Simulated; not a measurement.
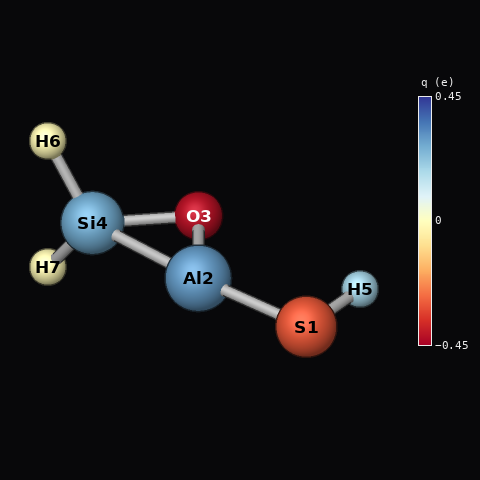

Atoms are coloured by their Mulliken charges. The computed structure is the end point of a PBE0-D4/def2-TZVP optimisation. No frequency run is at hand to confirm it as a minimum. Level of theory: RKS PBE0-D4/def2-TZVP.

Give the Mulliken charges atom by atom.

| atom | value (e) |
| --- | --- |
| S1 | −0.30 |
| Al2 | 0.29 |
| O3 | −0.41 |
| Si4 | 0.27 |
| H5 | 0.19 |
| H6 | −0.02 |
| H7 | −0.02 |

Mulliken values depend strongly on the basis set and can even reverse the polarity of a bond.

Cost: the PBE0-D4/def2-TZVP relaxation behind this (7 atoms in its input) took 33 s of wall time on 2 threads of Arm Neoverse V1. The host was shared, and the program was a development build.
